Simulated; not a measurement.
## KBe$_{16}$: geometry relaxation (part 2 of 2)

The same run, continued: KBe$_{16}$ (slab, 17 atoms in the cell); DFT PBEsol, scalar-relativistic, plane waves, PAW, no spin polarisation; cutoff 420 eV, 5×5×1 k-mesh, Fermi–Dirac smearing of 0.15 eV. The input holds or restrains some coordinates. It belongs to a series of runs on one base structure; here: end point A relaxed.

Geometry of the input (Å; fractional positions):
```
4.5800  0.0000  0.0000
2.2900  3.9664  0.0000
0.0000  0.0000  17.3826
Be -0.1667  0.3333  0.0575
Be 0.3333  0.3333  0.0575
Be -0.1667  0.8333  0.0575
Be 0.3333  0.8333  0.0575
Be 0.0000  0.0000  0.1607
Be 0.5000  0.0000  0.1607
Be -0.0000  0.5000  0.1607
Be 0.5000  0.5000  0.1607
Be -0.1667  0.3333  0.2640
Be 0.3333  0.3333  0.2640
Be -0.1667  0.8333  0.2640
Be 0.3333  0.8333  0.2640
Be 0.0000  0.0000  0.3672
Be 0.5000  0.0000  0.3672
Be -0.0000  0.5000  0.3672
Be 0.5000  0.5000  0.3672
K  0.2917  -0.0342  0.5323
```

### Output, continued
```
Internal energy: -2957.882999 eV  (E = F + TS)
E sigma→0 (E₀):  -2958.050772 eV
Entropy (-TS):   -0.335546 eV (-19.738 meV/atom)
Fermi energy:    2.065552 eV
--- Per-component energies (eV) ---
  E_band       = -197.971823
  E_kinetic    = 564.115037
  E_local      = -4776.801622  (includes V_loc(G=0)·N_el)
  E_nonlocal   = 84.385410
  E_hartree    = 2231.740880
  E_xc         = -436.790164
  E_vxc        = -482.700986  (∫ρ·V_xc dr)
  E_paw        = -1676.692933  (= ΣΔE_a)
  E_vpaw       = -50.451800  (= ΣTr[D̂ρ^β])
  E_aug_tail   = -0.000014  (compensation charges beyond the density's cutoff)
  E_ewald      = 1051.900019
  E_core_change = 0.260386  (= ΣΔE_core)
  E_smearing   = -0.335546  (= −TS)
  E_closure    = 0.000000  (closes the sum)
  Σ components = -2958.218545   (vs F -2958.218545, Δ=0.00e0)
--- Forces (eV/Å), atoms counted from 1 ---
  atom   1  Be    -0.00141465     0.01084263     0.01174206
  atom   2  Be     0.00103583     0.01555948     0.00556457
  atom   3  Be     0.00382797    -0.01233514    -0.00557957
  atom   4  Be    -0.00438388    -0.01437328    -0.01607662
  atom   5  Be     0.00069326    -0.00263135     0.00156640
  atom   6  Be    -0.00073717    -0.00188502     0.00217062
  atom   7  Be     0.00052395     0.00115970     0.00075047
  atom   8  Be    -0.00071582     0.00236176     0.00106749
  atom   9  Be     0.00050173    -0.00086216    -0.00113992
  atom  10  Be    -0.00014916    -0.00136554    -0.00193362
  atom  11  Be    -0.00036491     0.00198122    -0.00101857
  atom  12  Be     0.00025252     0.00142516    -0.00182924
  atom  13  Be    -0.00196458     0.00255270    -0.00017574
  atom  14  Be     0.00143127     0.00132067    -0.00799794
  atom  15  Be    -0.00277196    -0.00610269     0.00324884
  atom  16  Be    -0.00002031    -0.00094915     0.00342561
  atom  17  K      0.00425755     0.00329802     0.00614935
  max |Σ_I F_I| component: 6.58e-5 eV/Å
--- Band table (eV; the first three rows and the last of 13) ---
  k-point 0: bands = ["-29.6316", "-13.1814", "-13.1787", "-13.1747", "-8.0656", "-6.6641", "-4.6316", "-1.8601", "-1.8576", "-1.8522", "-1.6731", "-0.8886", "-0.8809", "-0.8750", "-0.4652", "-0.0249", "-0.0124", "-0.0017", "0.1875", "0.1891", "0.1928", "1.7289", "4.0356", "4.6044", "4.6132", "4.6414", "4.7746", "4.7828", "4.7917", "5.6154", "6.0906", "6.1653", "6.2823", "6.3636", "6.4670", "6.7475", "6.9992", "7.2726", "7.6942"]
  k-point 1: bands = ["-29.6303", "-13.1989", "-13.1866", "-13.1750", "-7.7807", "-6.3762", "-4.3356", "-3.5856", "-2.2816", "-2.2809", "-2.2524", "-1.3667", "-1.0837", "-1.0536", "-0.4115", "-0.1105", "0.3723", "0.3733", "0.7813", "0.7945", "1.2761", "2.1149", "4.2510", "4.5900", "4.6115", "4.7011", "5.0852", "5.4418", "5.4518", "5.6694", "5.7153", "5.8082", "5.9981", "6.4550", "6.6034", "6.8231", "7.1274", "7.2893", "7.5817"]
  k-point 2: bands = ["-29.6282", "-13.2371", "-13.1957", "-13.1685", "-6.9265", "-5.5180", "-5.5089", "-4.1069", "-3.4597", "-2.6808", "-2.6784", "-2.0611", "-1.3641", "-1.3245", "-0.4859", "0.5009", "0.5082", "0.7820", "0.9414", "2.2167", "2.2620", "2.6325", "3.1844", "4.4954", "4.8969", "5.0195", "5.3108", "5.6722", "5.6794", "5.8772", "5.9283", "6.1120", "6.5884", "7.0758", "7.1717", "7.3218", "7.3672", "7.3991", "7.6518"]
  k-point 12: bands = ["-29.6276", "-13.2398", "-13.2075", "-13.1666", "-6.0747", "-6.0690", "-4.6645", "-4.6600", "-4.6449", "-3.2480", "-2.6029", "-2.6002", "-1.2142", "-0.4532", "0.3252", "0.3427", "0.7498", "1.5425", "1.9553", "1.9922", "2.0167", "2.5225", "2.7265", "3.6141", "3.7950", "3.9884", "4.2805", "5.1750", "5.7678", "5.8030", "6.2105", "6.7578", "7.1064", "7.4710", "7.5771", "7.7096", "7.8788", "8.1326", "8.2932"]
--- Relaxed structure (4 steps of the walk, 4 accepted, 0 SCFs on fresh bases) ---
  F+E_penalty+E_count = -2958.21854537 eV   max|allowed force component| = 7.998e-3 eV/Å
  atoms:
    - { symbol: Be, position: [-0.16666670000000003, 0.3333333, 0.05752859999999999] }
    - { symbol: Be, position: [0.33333329999999994, 0.3333333, 0.05752859999999999] }
    - { symbol: Be, position: [-0.16666669999999997, 0.8333333, 0.05752859999999999] }
    - { symbol: Be, position: [0.33333330000000005, 0.8333333, 0.05752859999999999] }
    - { symbol: Be, position: [-0.00046788710014946137, 0.00038872949516891914, 0.16330774436038767] }
    - { symbol: Be, position: [0.5000851520609636, 0.0002885162150402563, 0.1632058357553982] }
    - { symbol: Be, position: [4.5657582136704455e-6, 0.49977869448355944, 0.16361149948210335] }
    - { symbol: Be, position: [0.5003001295998355, 0.4994967260446883, 0.16351584697978538] }
    - { symbol: Be, position: [-0.16703498827873392, 0.3338200144668835, 0.26884088544939005] }
    - { symbol: Be, position: [0.3329662246275217, 0.3340535575491654, 0.26865152881074494] }
    - { symbol: Be, position: [-0.16618024271012782, 0.8326232869894193, 0.26834067694210245] }
    - { symbol: Be, position: [0.3334221909405295, 0.8327567361404484, 0.26793449901632105] }
    - { symbol: Be, position: [-0.0006373358310858371, -0.0005830149663975397, 0.3724616435709788] }
    - { symbol: Be, position: [0.5009835179955592, -0.00042146029851248694, 0.3713794407323602] }
    - { symbol: Be, position: [-0.00031458058889100027, 0.5006540087467676, 0.37586080019130486] }
    - { symbol: Be, position: [0.49999390355624446, 0.4995802184215762, 0.3751520267497367] }
    - { symbol: K, position: [0.2934256467221606, -0.03296062444141799, 0.5359101334550536] }
```

### Trajectory as extended XYZ (Å, eV, eV/Å), 4 frames, from step=1 to step=4
```
17
Lattice="4.5800 0.0000 0.0000 2.2900 3.9664 0.0000 0.0000 0.0000 17.3826" Properties=species:S:1:pos:R:3:forces:R:3 step=1 energy=-2958.17682
Be    0.0000    1.3221    1.0000   -0.0030   0.0013  -0.1599
Be    2.2900    1.3221    1.0000    0.0030   0.0021  -0.1596
Be    1.1450    3.3053    1.0000    0.0007   0.0002  -0.1577
Be    3.4350    3.3053    1.0000   -0.0007  -0.0037  -0.1598
Be    0.0000    0.0000    2.7942   -0.0042  -0.0017   0.0436
Be    2.2900    0.0000    2.7942    0.0043  -0.0010   0.0408
Be    1.1450    1.9832    2.7942    0.0005   0.0036   0.0497
Be    3.4350    1.9832    2.7942   -0.0006  -0.0007   0.0487
Be    0.0000    1.3221    4.5884   -0.0051   0.0008  -0.0052
Be    2.2900    1.3221    4.5884    0.0048   0.0018  -0.0065
Be    1.1450    3.3053    4.5884    0.0009   0.0003   0.0094
Be    3.4350    3.3053    4.5884   -0.0007  -0.0036  -0.0468
Be    0.0000    0.0000    6.3826   -0.0422   0.0083   0.0392
Be    2.2900    0.0000    6.3826    0.0489   0.0090  -0.0615
Be    1.1450    1.9832    6.3826   -0.0023   0.0018   0.3084
Be    3.4350    1.9832    6.3826   -0.0004  -0.0177   0.2605
K     1.2576   -0.1355    9.2526   -0.0039  -0.0010  -0.0434
17
Lattice="4.5800 0.0000 0.0000 2.2900 3.9664 0.0000 0.0000 0.0000 17.3826" Properties=species:S:1:pos:R:3:forces:R:3 step=2 energy=-2958.20969
Be    0.0000    1.3221    1.0000   -0.0020   0.0054  -0.0713
Be    2.2900    1.3221    1.0000    0.0020   0.0079  -0.0742
Be    1.1450    3.3053    1.0000    0.0021  -0.0053  -0.0785
Be    3.4350    3.3053    1.0000   -0.0021  -0.0080  -0.0851
Be   -0.0005    0.0004    2.8174   -0.0036   0.0041   0.0167
Be    2.2905    0.0003    2.8172    0.0036   0.0031   0.0097
Be    1.1449    1.9830    2.8181   -0.0009  -0.0017   0.0351
Be    3.4351    1.9826    2.8175    0.0008  -0.0056   0.0324
Be    0.0000    1.3243    4.6323   -0.0044  -0.0069  -0.0039
Be    2.2899    1.3252    4.6304    0.0042  -0.0088  -0.0038
Be    1.1458    3.3024    4.6270   -0.0015   0.0105   0.0075
Be    3.4343    3.3030    4.6228    0.0019   0.0074  -0.0138
Be   -0.0026    0.0000    6.4284   -0.0168  -0.0049   0.0205
Be    2.2931    0.0002    6.4160    0.0152  -0.0032  -0.0116
Be    1.1448    1.9837    6.4642    0.0016   0.0102   0.1266
Be    3.4347    1.9827    6.4567   -0.0018  -0.0060   0.1070
K     1.2583   -0.1363    9.2794    0.0016   0.0017  -0.0131
17
Lattice="4.5800 0.0000 0.0000 2.2900 3.9664 0.0000 0.0000 0.0000 17.3826" Properties=species:S:1:pos:R:3:forces:R:3 step=3 energy=-2958.21855
Be    0.0000    1.3221    1.0000   -0.0014   0.0109   0.0118
Be    2.2900    1.3221    1.0000    0.0010   0.0156   0.0056
Be    1.1450    3.3053    1.0000    0.0038  -0.0124  -0.0055
Be    3.4350    3.3053    1.0000   -0.0044  -0.0144  -0.0160
Be   -0.0013    0.0015    2.8387    0.0007  -0.0027   0.0015
Be    2.2911    0.0011    2.8369   -0.0008  -0.0020   0.0021
Be    1.1445    1.9823    2.8440    0.0005   0.0012   0.0008
Be    3.4352    1.9812    2.8423   -0.0007   0.0025   0.0010
Be   -0.0006    1.3241    4.6732    0.0007  -0.0008  -0.0011
Be    2.2900    1.3250    4.6699   -0.0003  -0.0014  -0.0019
Be    1.1456    3.3025    4.6645   -0.0004   0.0019  -0.0011
Be    3.4341    3.3030    4.6574    0.0003   0.0015  -0.0018
Be   -0.0043   -0.0023    6.4744   -0.0018   0.0026  -0.0002
Be    2.2935   -0.0017    6.4556    0.0012   0.0014  -0.0080
Be    1.1451    1.9858    6.5335   -0.0028  -0.0063   0.0032
Be    3.4340    1.9815    6.5211    0.0000  -0.0009   0.0035
K     1.2684   -0.1307    9.3155    0.0043   0.0033   0.0061
17
Lattice="4.5800 0.0000 0.0000 2.2900 3.9664 0.0000 0.0000 0.0000 17.3826" Properties=species:S:1:pos:R:3:forces:R:3 step=4 energy=-2958.21855
Be    0.0000    1.3221    1.0000   -0.0014   0.0108   0.0117
Be    2.2900    1.3221    1.0000    0.0010   0.0156   0.0056
Be    1.1450    3.3053    1.0000    0.0038  -0.0123  -0.0056
Be    3.4350    3.3053    1.0000   -0.0044  -0.0144  -0.0161
Be   -0.0013    0.0015    2.8387    0.0007  -0.0026   0.0016
Be    2.2911    0.0011    2.8369   -0.0007  -0.0019   0.0022
Be    1.1445    1.9823    2.8440    0.0005   0.0012   0.0008
Be    3.4352    1.9812    2.8423   -0.0007   0.0024   0.0011
Be   -0.0006    1.3241    4.6732    0.0005  -0.0009  -0.0011
Be    2.2900    1.3250    4.6699   -0.0001  -0.0014  -0.0019
Be    1.1456    3.3025    4.6645   -0.0004   0.0020  -0.0010
Be    3.4341    3.3030    4.6574    0.0003   0.0014  -0.0018
Be   -0.0043   -0.0023    6.4744   -0.0020   0.0026  -0.0002
Be    2.2935   -0.0017    6.4556    0.0014   0.0013  -0.0080
Be    1.1451    1.9858    6.5335   -0.0028  -0.0061   0.0032
Be    3.4340    1.9815    6.5211    0.0000  -0.0009   0.0034
K     1.2684   -0.1307    9.3155    0.0043   0.0033   0.0061
```

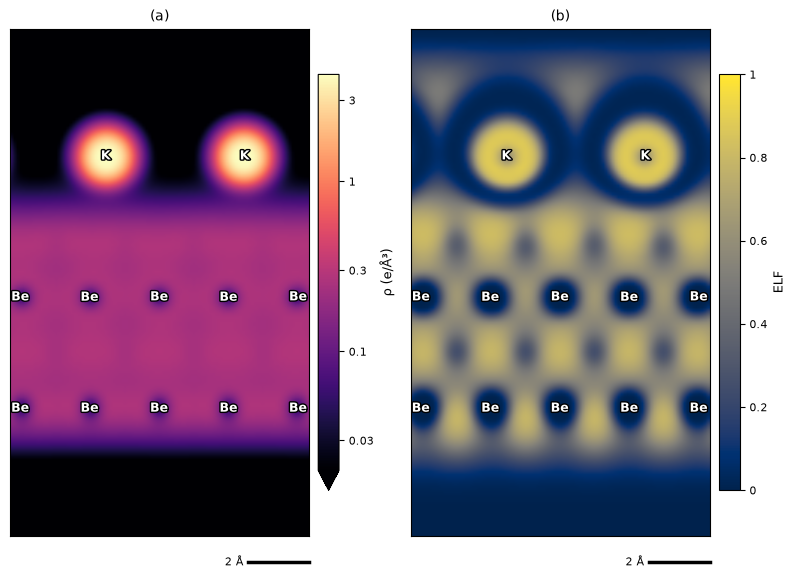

Fig. 1: (a) valence electron density; (b) electron localisation function on the (100) plane of the calculation cell, a cut from vacuum to vacuum. The section cuts through Be and K sites. The density dies away to nearly zero in the vacuum. The strong features right at K lie inside the PAW spheres (semicore, d or f shells) and say nothing about bonding. In a PAW calculation such maps are meaningful between the atoms, not at the nuclei.

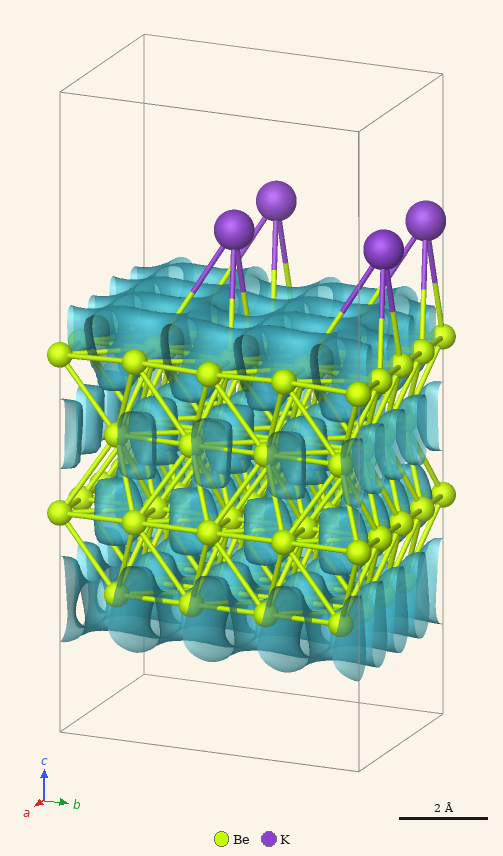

Fig. 2: Isosurface of the electron localisation function at 0.65 (cyan), seen slightly off an axis. Only the valence region is drawn (cores and ρ < 0.01 e/Å³ removed). Sticks mark near contacts. Along the contacts the grid gives the following. Be–Be (2.22 Å): the ELF peaks at about 0.60 between the atoms. K–Be (3.04 Å): the ELF is about 0.10 at the midpoint; no shared electron pair.

### Summary

| quantity | value |
| --- | --- |
| outcome | converged under the restraints of the input |
| electrons treated | 41 |
| free energy | −2958.2185 eV |
| Fermi energy | 2.066 eV |
| final volume | 315.77 Å³ |
| largest force (length of the vector) at the end, held atoms and coordinates included | 0.022 eV/Å |
| wall time | 55 s |
| peak memory | 0.56 GiB |

### Notes

The program warns: the exchange-correlation potential is rough where the density is thin.

Hardware: one thread of Intel Xeon Platinum 8259CL (Skylake/Cascade Lake). The host was shared with other jobs. The program was a development build.
